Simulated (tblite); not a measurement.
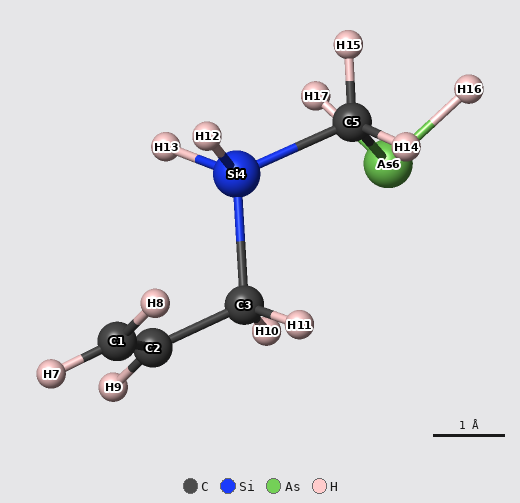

Figure 1. The structure as given in the input (ball-and-stick view, seen at a tilt; atoms are numbered from 1 in the order of the input).

# C4H11AsSi: geometry relaxation

C4H11AsSi, SMILES C=CC[SiH2]C[AsH2], computed with GFN2-xTB geometry optimisation, gas phase (tblite 0.8.0).

Log:
```
step      E/eV     max force
  0    -495.32921    1.997
  1    -495.41732    1.557
  2    -495.45903    0.412
  3    -495.47627    0.287
  4    -495.49016    0.335
  5    -495.49640    0.332
  6    -495.50445    0.153
  7    -495.50706    0.114
  8    -495.50873    0.095
  9    -495.51002    0.120
 10    -495.51143    0.098
 11    -495.51259    0.084
 12    -495.51348    0.069
 13    -495.51419    0.071
 14    -495.51488    0.080
 15    -495.51552    0.067
 16    -495.51609    0.065
 17    -495.51664    0.061
 18    -495.51720    0.048
 19    -495.51776    0.051
 20    -495.51829    0.051
 21    -495.51887    0.074
 22    -495.51966    0.101
 23    -495.52076    0.107
 24    -495.52208    0.086
 25    -495.52344    0.087
 26    -495.52482    0.106
 27    -495.52642    0.121
 28    -495.52821    0.136
 29    -495.52984    0.107
 30    -495.53116    0.080
 31    -495.53230    0.083
 32    -495.53346    0.107
 33    -495.53469    0.102
 34    -495.53584    0.073
 35    -495.53696    0.076
 36    -495.53817    0.126
 37    -495.53957    0.166
 38    -495.54159    0.128
 39    -495.54515    0.117
 40    -495.54665    0.122
 41    -495.54922    0.105
 42    -495.55074    0.128
 43    -495.55186    0.131
 44    -495.55307    0.086
 45    -495.55412    0.071
 46    -495.55497    0.067
 47    -495.55603    0.104
 48    -495.55751    0.149
 49    -495.55930    0.146
 50    -495.56066    0.075
 51    -495.56126    0.056
 52    -495.56153    0.047
 53    -495.56175    0.059
 54    -495.56202    0.038
 55    -495.56202    0.038
 56    -495.56211    0.028
 57    -495.56226    0.040
 58    -495.56234    0.044
 59    -495.56250    0.052
 60    -495.56267    0.045
 61    -495.56276    0.022
 62    -495.56288    0.026
 63    -495.56299    0.033
 64    -495.56310    0.033
 65    -495.56319    0.022
 66    -495.56328    0.028
 67    -495.56339    0.038
 68    -495.56351    0.037
 69    -495.56362    0.026
 70    -495.56371    0.022
 71    -495.56380    0.024
 72    -495.56390    0.027
 73    -495.56408    0.042
 74    -495.56432    0.056
 75    -495.56457    0.053
 76    -495.56476    0.033
 77    -495.56491    0.030
 78    -495.56506    0.033
 79    -495.56526    0.043
 80    -495.56545    0.049
 81    -495.56563    0.040
 82    -495.56582    0.047
 83    -495.56605    0.053
 84    -495.56629    0.040
 85    -495.56649    0.031
 86    -495.56661    0.021
 87    -495.56670    0.022
 88    -495.56680    0.023
 89    -495.56690    0.025
 90    -495.56702    0.026
 91    -495.56714    0.028
 92    -495.56728    0.027
 93    -495.56743    0.035
 94    -495.56759    0.034
 95    -495.56775    0.027
 96    -495.56788    0.030
 97    -495.56800    0.032
 98    -495.56813    0.032
 99    -495.56828    0.030
100    -495.56846    0.037
101    -495.56864    0.030
102    -495.56879    0.034
103    -495.56895    0.034
104    -495.56914    0.040
105    -495.56934    0.038
106    -495.56951    0.029
107    -495.56962    0.026
108    -495.56972    0.028
109    -495.56986    0.039
110    -495.57002    0.039
111    -495.57016    0.028
112    -495.57027    0.029
113    -495.57038    0.036
114    -495.57054    0.043
115    -495.57079    0.044
116    -495.57120    0.048
117    -495.57138    0.037
118    -495.57155    0.027
119    -495.57172    0.037
120    -495.57197    0.056
121    -495.57226    0.060
122    -495.57253    0.045
123    -495.57272    0.036
124    -495.57288    0.036
125    -495.57307    0.055
126    -495.57327    0.059
127    -495.57347    0.038
128    -495.57362    0.023
129    -495.57371    0.020
130    -495.57380    0.026
131    -495.57392    0.031
132    -495.57404    0.028
133    -495.57413    0.022
134    -495.57417    0.016
135    -495.57421    0.014
136    -495.57425    0.014
137    -495.57431    0.015
138    -495.57435    0.014
139    -495.57439    0.013
140    -495.57442    0.012
141    -495.57444    0.011
142    -495.57447    0.011
143    -495.57449    0.011
144    -495.57451    0.012
145    -495.57453    0.012
146    -495.57455    0.011
147    -495.57458    0.012
148    -495.57461    0.011
149    -495.57463    0.009
150    -495.57465    0.012
151    -495.57467    0.013
152    -495.57471    0.017
153    -495.57477    0.022
154    -495.57485    0.021
155    -495.57492    0.019
156    -495.57497    0.017
157    -495.57500    0.014
158    -495.57502    0.010
159    -495.57506    0.012
160    -495.57510    0.020
161    -495.57516    0.024
162    -495.57522    0.019
163    -495.57526    0.018
164    -495.57529    0.014
165    -495.57533    0.012
166    -495.57536    0.011
167    -495.57538    0.010
168    -495.57540    0.012
169    -495.57542    0.012
170    -495.57545    0.012
171    -495.57547    0.008
172    -495.57549    0.008
173    -495.57550    0.008
174    -495.57551    0.008
175    -495.57552    0.007
176    -495.57552    0.006
177    -495.57553    0.006
178    -495.57554    0.007
179    -495.57555    0.009
180    -495.57556    0.011
181    -495.57558    0.011
182    -495.57559    0.012
183    -495.57561    0.015
184    -495.57565    0.016
185    -495.57569    0.015
186    -495.57572    0.013
187    -495.57575    0.018
188    -495.57578    0.018
189    -495.57582    0.014
190    -495.57584    0.014
191    -495.57587    0.013
192    -495.57590    0.018
193    -495.57594    0.015
194    -495.57597    0.013
195    -495.57599    0.009
196    -495.57600    0.010
197    -495.57600    0.008
198    -495.57601    0.010
199    -495.57602    0.008
200    -495.57603    0.006
201    -495.57603    0.005
202    -495.57604    0.005
203    -495.57604    0.005
204    -495.57605    0.005
205    -495.57605    0.005
206    -495.57605    0.005
207    -495.57606    0.006
208    -495.57606    0.006
209    -495.57607    0.006
210    -495.57607    0.007
211    -495.57607    0.006
212    -495.57608    0.007
213    -495.57609    0.009
214    -495.57609    0.005
215    -495.57609    0.004
216    -495.57610    0.003
```

Trajectory as extended XYZ (Å, eV, eV/Å), 12 frames, from step=0 to step=216:
```
17
Properties=species:S:1:pos:R:3:forces:R:3 step=0 energy=-495.32921
C     2.9111   -1.0078    0.3679   -1.1900   0.1530  -0.9410
C     1.9467   -1.1360   -0.5704    1.5520   0.2840   1.2240
C     0.9062   -0.0972   -0.7682   -0.0420   0.0690  -1.2340
Si   -0.3516   -0.1009    0.6190    0.1470  -0.7480   1.0360
C    -1.6465    1.2053    0.3475   -0.3480   0.9070   0.0300
As   -2.6822    0.7834   -1.2860   -0.6350   0.1020   0.5430
H     3.6625   -1.7683    0.4810    0.0460   0.1090   0.1480
H     2.9370   -0.1286    1.0200    0.0880  -0.5550  -0.3420
H     1.9686   -2.0169   -1.2053   -0.2420   0.2060   0.0860
H     0.3546   -0.3052   -1.7148    0.3820   0.2640   0.3810
H     1.3596    0.9101   -0.8495   -0.1500  -0.5090  -0.0190
H     0.3344    0.1632    1.8987   -0.0240  -0.0160  -0.0100
H    -1.0017   -1.4260    0.7096    0.0630   0.0560  -0.0250
H    -1.1448    2.1907    0.2145   -0.4610  -0.4640   0.1440
H    -2.3317    1.2545    1.2154    0.3960   0.1360  -0.4400
H    -3.7703    1.8518   -0.9270    0.2460  -0.5830  -0.2050
H    -3.4590   -0.3601   -0.5613    0.1720   0.5900  -0.3770
17
Properties=species:S:1:pos:R:3:forces:R:3 step=19 energy=-495.51776
C     2.9295   -1.0078    0.3428   -0.0280  -0.0050  -0.0390
C     1.9733   -1.1207   -0.5628   -0.0130   0.0080   0.0110
C     0.9056   -0.1049   -0.7767   -0.0340   0.0110   0.0360
Si   -0.3469   -0.1317    0.6716    0.0170   0.0060  -0.0430
C    -1.6539    1.2159    0.3518    0.0210  -0.0190   0.0190
As   -2.7060    0.8227   -1.2831    0.0010   0.0210   0.0220
H     3.6744   -1.7704    0.4873    0.0200   0.0090  -0.0030
H     2.9970   -0.1395    0.9772    0.0380   0.0020  -0.0090
H     1.9202   -2.0075   -1.1802   -0.0160  -0.0210   0.0180
H     0.3837   -0.2878   -1.7196    0.0250   0.0190   0.0290
H     1.3483    0.8917   -0.8340   -0.0120  -0.0150   0.0100
H     0.3488    0.1337    1.9398   -0.0110   0.0230   0.0030
H    -0.9792   -1.4579    0.7493   -0.0210  -0.0070  -0.0050
H    -1.1626    2.1824    0.2180   -0.0050  -0.0050  -0.0370
H    -2.3091    1.3101    1.2173   -0.0370  -0.0260  -0.0170
H    -3.8355    1.7749   -0.9567    0.0350  -0.0240   0.0180
H    -3.4944   -0.2912   -0.6508    0.0200   0.0210  -0.0120
17
Properties=species:S:1:pos:R:3:forces:R:3 step=39 energy=-495.54515
C     3.0515   -0.9995    0.1996    0.0110   0.0170  -0.0250
C     1.9293   -1.1509   -0.4821   -0.0250  -0.0150   0.0510
C     0.9089   -0.0857   -0.6612    0.0270  -0.0050  -0.0030
Si   -0.4076   -0.1481    0.7278    0.0380  -0.0380   0.0220
C    -1.6883    1.2021    0.3344   -0.0180  -0.0410   0.0570
As   -2.6818    0.9006   -1.3519    0.0360   0.0420  -0.1030
H     3.7548   -1.8036    0.3376   -0.0190   0.0270  -0.0130
H     3.3140   -0.0509    0.6421    0.0040  -0.0420  -0.0110
H     1.6829   -2.1126   -0.9137    0.0020   0.0010   0.0250
H     0.4228   -0.1865   -1.6357   -0.0150   0.0050   0.0340
H     1.3903    0.8935   -0.6286   -0.0100  -0.0010  -0.0130
H     0.2268    0.1538    2.0275   -0.0350  -0.0420  -0.0950
H    -1.0456   -1.4782    0.7979    0.0410   0.0960  -0.0290
H    -1.1816    2.1686    0.2547   -0.0730  -0.0310   0.0170
H    -2.4026    1.2670    1.1533    0.0070   0.0600   0.0660
H    -3.8598    1.7554   -0.9447    0.0230  -0.0310  -0.0300
H    -3.4210   -0.3130   -0.8660    0.0060  -0.0020   0.0500
17
Properties=species:S:1:pos:R:3:forces:R:3 step=58 energy=-495.56234
C     3.1163   -1.0038    0.0833    0.0250   0.0070   0.0120
C     1.8973   -1.1630   -0.3999   -0.0090  -0.0070  -0.0090
C     0.9162   -0.0641   -0.5867    0.0050  -0.0060   0.0020
Si   -0.4424   -0.1273    0.7556   -0.0140  -0.0090   0.0410
C    -1.7365    1.2144    0.3745    0.0100  -0.0060   0.0110
As   -2.6066    0.9170   -1.3810    0.0040   0.0030  -0.0170
H     3.7935   -1.8293    0.2233   -0.0190   0.0030  -0.0010
H     3.4902   -0.0302    0.3572    0.0030  -0.0070  -0.0070
H     1.5442   -2.1523   -0.6620    0.0000   0.0150   0.0010
H     0.4454   -0.1465   -1.5704   -0.0180  -0.0050  -0.0110
H     1.4282    0.8978   -0.5417   -0.0030   0.0180  -0.0120
H     0.1544    0.1183    2.0780   -0.0010  -0.0100  -0.0060
H    -1.0874   -1.4519    0.7446    0.0080   0.0150   0.0090
H    -1.2613    2.1978    0.3486    0.0030  -0.0080   0.0010
H    -2.4848    1.2396    1.1663   -0.0040  -0.0110  -0.0070
H    -3.8403    1.7204   -1.0511    0.0030   0.0050  -0.0070
H    -3.3334   -0.3250   -0.9474    0.0050   0.0030   0.0010
17
Properties=species:S:1:pos:R:3:forces:R:3 step=78 energy=-495.56506
C     3.1049   -0.9909    0.0733    0.0010   0.0000  -0.0100
C     1.8839   -1.1513   -0.4042   -0.0110   0.0000  -0.0160
C     0.8899   -0.0654   -0.5890   -0.0170   0.0120   0.0110
Si   -0.4369   -0.1315    0.7874    0.0110  -0.0110  -0.0020
C    -1.7359    1.2003    0.3946    0.0260  -0.0060   0.0190
As   -2.5471    0.9162   -1.3900   -0.0030   0.0050  -0.0230
H     3.7752   -1.8215    0.2099    0.0220  -0.0030   0.0100
H     3.4869   -0.0197    0.3411   -0.0030   0.0170  -0.0010
H     1.5324   -2.1424   -0.6586   -0.0010  -0.0220  -0.0050
H     0.3945   -0.1725   -1.5594   -0.0040  -0.0050   0.0150
H     1.3838    0.9073   -0.5746    0.0190  -0.0090   0.0040
H     0.1818    0.1208    2.0981   -0.0040   0.0050  -0.0120
H    -1.0687   -1.4617    0.7941   -0.0070   0.0080   0.0100
H    -1.2650    2.1857    0.3870    0.0010   0.0110   0.0150
H    -2.5038    1.2148    1.1674   -0.0120  -0.0090  -0.0120
H    -3.7755    1.7395   -1.0990   -0.0230   0.0090  -0.0090
H    -3.3076   -0.3156   -0.9870    0.0040   0.0000   0.0050
17
Properties=species:S:1:pos:R:3:forces:R:3 step=98 energy=-495.56813
C     3.0963   -0.9730    0.0410   -0.0080  -0.0070   0.0010
C     1.8712   -1.1687   -0.4137    0.0010   0.0080   0.0310
C     0.8565   -0.0986   -0.5834    0.0010  -0.0070   0.0040
Si   -0.4355   -0.1325    0.8287    0.0190  -0.0040  -0.0160
C    -1.7417    1.1894    0.4229    0.0030  -0.0070   0.0110
As   -2.4641    0.9587   -1.4082   -0.0080  -0.0050  -0.0130
H     3.7928   -1.7822    0.1770    0.0080   0.0030  -0.0040
H     3.4525    0.0124    0.2953    0.0020  -0.0100  -0.0070
H     1.5374   -2.1700   -0.6556    0.0030   0.0200   0.0060
H     0.3365   -0.2267   -1.5385   -0.0090   0.0030   0.0180
H     1.3443    0.8781   -0.5974   -0.0080  -0.0160  -0.0120
H     0.2160    0.1587    2.1152   -0.0040   0.0070  -0.0130
H    -1.0732   -1.4578    0.9002    0.0030   0.0050  -0.0110
H    -1.2995    2.1864    0.4820    0.0120  -0.0070   0.0080
H    -2.5504    1.1504    1.1519   -0.0070   0.0070   0.0110
H    -3.7083    1.7727   -1.1574   -0.0170   0.0030   0.0040
H    -3.2376   -0.2852   -1.0690    0.0080   0.0070  -0.0170
17
Properties=species:S:1:pos:R:3:forces:R:3 step=117 energy=-495.57138
C     3.0973   -0.9481    0.0042    0.0150   0.0020  -0.0210
C     1.8594   -1.1878   -0.3902   -0.0050   0.0010  -0.0040
C     0.8130   -0.1517   -0.5772    0.0110   0.0040  -0.0030
Si   -0.4390   -0.1326    0.8683   -0.0080   0.0000  -0.0120
C    -1.7580    1.1789    0.4611   -0.0100  -0.0110   0.0000
As   -2.3792    1.0835   -1.4213    0.0290  -0.0180  -0.0130
H     3.8158   -1.7383    0.1397    0.0010   0.0050   0.0160
H     3.4479    0.0529    0.1967   -0.0130   0.0000   0.0020
H     1.5438   -2.2064   -0.5768   -0.0180   0.0090   0.0170
H     0.2630   -0.3435   -1.5048    0.0020   0.0040   0.0040
H     1.2732    0.8344   -0.6615    0.0100   0.0030  -0.0150
H     0.2422    0.2104    2.1264   -0.0010  -0.0060  -0.0130
H    -1.0583   -1.4613    0.9963   -0.0230   0.0060  -0.0020
H    -1.3441    2.1780    0.6174    0.0060  -0.0050  -0.0050
H    -2.6044    1.0750    1.1389   -0.0150  -0.0040   0.0170
H    -3.6839    1.7969   -1.1723    0.0000   0.0060   0.0230
H    -3.0956   -0.2284   -1.2537    0.0180   0.0050   0.0100
17
Properties=species:S:1:pos:R:3:forces:R:3 step=137 energy=-495.57431
C     3.0883   -0.9224   -0.0272    0.0070   0.0050   0.0040
C     1.8411   -1.1954   -0.3669    0.0080  -0.0060   0.0070
C     0.7817   -0.1806   -0.5880    0.0030  -0.0070   0.0030
Si   -0.4439   -0.1375    0.8787   -0.0050  -0.0020   0.0010
C    -1.7661    1.1740    0.4937   -0.0070   0.0110   0.0070
As   -2.3038    1.1694   -1.4156    0.0110   0.0060   0.0070
H     3.8152   -1.6963    0.1515    0.0000   0.0090  -0.0050
H     3.4339    0.0927    0.0833    0.0020  -0.0040  -0.0040
H     1.5225   -2.2251   -0.4651   -0.0020  -0.0040  -0.0030
H     0.2203   -0.4196   -1.4973   -0.0020   0.0030  -0.0060
H     1.2268    0.8071   -0.7212    0.0010   0.0010  -0.0060
H     0.2712    0.2054    2.1168   -0.0020  -0.0080   0.0040
H    -1.0799   -1.4566    1.0243   -0.0040  -0.0040   0.0010
H    -1.3760    2.1689    0.7209   -0.0030  -0.0010  -0.0020
H    -2.6367    1.0183    1.1308    0.0020   0.0070  -0.0050
H    -3.6524    1.7966   -1.1696   -0.0040   0.0000  -0.0060
H    -2.9495   -0.1868   -1.3581   -0.0050  -0.0070   0.0040
17
Properties=species:S:1:pos:R:3:forces:R:3 step=157 energy=-495.57500
C     3.0965   -0.9083   -0.0400    0.0000   0.0000   0.0000
C     1.8460   -1.1959   -0.3549    0.0020   0.0030   0.0040
C     0.7764   -0.1927   -0.5817   -0.0080   0.0000   0.0060
Si   -0.4587   -0.1482    0.8783   -0.0060  -0.0010   0.0030
C    -1.7614    1.1853    0.4984    0.0000  -0.0010   0.0080
As   -2.2921    1.1772   -1.4123    0.0030   0.0100   0.0020
H     3.8323   -1.6732    0.1394   -0.0010  -0.0020   0.0010
H     3.4382    0.1103    0.0476   -0.0080   0.0030  -0.0060
H     1.5322   -2.2290   -0.4316    0.0060  -0.0020   0.0010
H     0.2172   -0.4448   -1.4892    0.0010   0.0010  -0.0050
H     1.2123    0.7978   -0.7264    0.0000   0.0000   0.0070
H     0.2432    0.1651    2.1315    0.0090  -0.0020  -0.0010
H    -1.1173   -1.4593    1.0002    0.0030  -0.0010  -0.0010
H    -1.3598    2.1751    0.7282   -0.0020  -0.0090  -0.0110
H    -2.6345    1.0383    1.1341    0.0020   0.0070  -0.0060
H    -3.6476    1.7966   -1.1797    0.0060   0.0010   0.0040
H    -2.9300   -0.1824   -1.3510   -0.0080  -0.0070  -0.0050
17
Properties=species:S:1:pos:R:3:forces:R:3 step=176 energy=-495.57552
C     3.0980   -0.8863   -0.0599   -0.0010  -0.0010   0.0010
C     1.8456   -1.1977   -0.3426   -0.0010   0.0000   0.0010
C     0.7600   -0.2123   -0.5693   -0.0020   0.0000  -0.0010
Si   -0.4739   -0.1683    0.8914   -0.0020   0.0010   0.0000
C    -1.7554    1.1831    0.5027   -0.0020  -0.0020  -0.0010
As   -2.2641    1.1911   -1.4146    0.0050   0.0020   0.0020
H     3.8482   -1.6370    0.1201    0.0030   0.0020   0.0020
H     3.4249    0.1392   -0.0015    0.0030   0.0000  -0.0010
H     1.5447   -2.2362   -0.3924    0.0020  -0.0030   0.0010
H     0.2017   -0.4764   -1.4742    0.0010  -0.0020  -0.0020
H     1.1821    0.7834   -0.7208   -0.0010   0.0010  -0.0010
H     0.2340    0.1336    2.1443   -0.0020   0.0010  -0.0030
H    -1.1448   -1.4735    1.0096    0.0020   0.0030  -0.0020
H    -1.3403    2.1663    0.7363   -0.0020  -0.0030   0.0000
H    -2.6387    1.0515    1.1272    0.0020  -0.0020   0.0030
H    -3.6174    1.8168   -1.1910    0.0000   0.0030   0.0000
H    -2.9114   -0.1654   -1.3741   -0.0060  -0.0010   0.0010
17
Properties=species:S:1:pos:R:3:forces:R:3 step=196 energy=-495.57600
C     3.1085   -0.8639   -0.0657    0.0030   0.0030   0.0030
C     1.8571   -1.1989   -0.3245   -0.0010  -0.0030  -0.0010
C     0.7567   -0.2342   -0.5702    0.0040  -0.0010  -0.0030
Si   -0.4836   -0.1896    0.8849    0.0030   0.0030   0.0000
C    -1.7538    1.1734    0.5016   -0.0040   0.0020  -0.0090
As   -2.2629    1.1955   -1.4154    0.0040  -0.0030   0.0050
H     3.8694   -1.5993    0.1323    0.0000   0.0010  -0.0040
H     3.4249    0.1665   -0.0455   -0.0030  -0.0020   0.0040
H     1.5697   -2.2426   -0.3383   -0.0040   0.0050   0.0000
H     0.2071   -0.5190   -1.4742   -0.0010  -0.0050   0.0030
H     1.1646    0.7655   -0.7348   -0.0020   0.0010  -0.0010
H     0.2195    0.1041    2.1424    0.0010  -0.0020   0.0010
H    -1.1618   -1.4916    0.9936    0.0000   0.0000  -0.0010
H    -1.3285    2.1512    0.7391    0.0000   0.0020   0.0000
H    -2.6380    1.0481    1.1259    0.0010  -0.0020   0.0030
H    -3.5885    1.8788   -1.1924    0.0010   0.0030   0.0020
H    -2.9675   -0.1319   -1.3678    0.0000  -0.0020  -0.0020
17
Properties=species:S:1:pos:R:3:forces:R:3 step=216 energy=-495.57610
C     3.1071   -0.8542   -0.0702   -0.0010   0.0000   0.0000
C     1.8573   -1.2008   -0.3219   -0.0010  -0.0010   0.0000
C     0.7487   -0.2467   -0.5710    0.0000   0.0000   0.0010
Si   -0.4840   -0.1933    0.8905    0.0000  -0.0010  -0.0010
C    -1.7546    1.1692    0.5062    0.0010   0.0020   0.0020
As   -2.2455    1.2062   -1.4147    0.0010   0.0000  -0.0020
H     3.8747   -1.5824    0.1277    0.0000   0.0020   0.0020
H     3.4146    0.1790   -0.0570    0.0000  -0.0010   0.0000
H     1.5772   -2.2463   -0.3266   -0.0010  -0.0020  -0.0020
H     0.1945   -0.5466   -1.4672    0.0030  -0.0010   0.0000
H     1.1481    0.7541   -0.7502   -0.0030   0.0010  -0.0010
H     0.2248    0.1029    2.1441    0.0010   0.0000   0.0000
H    -1.1639   -1.4938    1.0065    0.0000  -0.0020   0.0000
H    -1.3345    2.1463    0.7553    0.0020   0.0020   0.0010
H    -2.6437    1.0362    1.1222   -0.0010   0.0000  -0.0010
H    -3.5677    1.8987   -1.1996    0.0000  -0.0010   0.0020
H    -2.9600   -0.1164   -1.3830   -0.0010  -0.0010   0.0000
```

This output came from the following input.

Input file:
```
{"job": {"xc": "GFN2-xTB", "basis": "xTB", "kind": "relax"}, "charge": 0, "multiplicity": 1}
C      2.911100    -1.007800     0.367900
C      1.946700    -1.136000    -0.570400
C      0.906200    -0.097200    -0.768200
Si    -0.351600    -0.100900     0.619000
C     -1.646500     1.205300     0.347500
As    -2.682200     0.783400    -1.286000
H      3.662500    -1.768300     0.481000
H      2.937000    -0.128600     1.020000
H      1.968600    -2.016900    -1.205300
H      0.354600    -0.305200    -1.714800
H      1.359600     0.910100    -0.849500
H      0.334400     0.163200     1.898700
H     -1.001700    -1.426000     0.709600
H     -1.144800     2.190700     0.214500
H     -2.331700     1.254500     1.215400
H     -3.770300     1.851800    -0.927000
H     -3.459000    -0.360100    -0.561300
```

The first line tells a small driver script what to run in tblite; the rest is the geometry in Å.

Run as:
```bash
OMP_NUM_THREADS=1 python <driver script> task.json out
```

Results in brief:

| quantity | value |
| --- | --- |
| outcome | converged |
| total energy | −495.5761 eV |
| hardware | 1 CPU thread, shared host |
| wall time | 1.6 s |
| peak memory | 0.2 GiB |

Hardware: one thread of AMD EPYC 7B13. The machine was shared with other jobs.
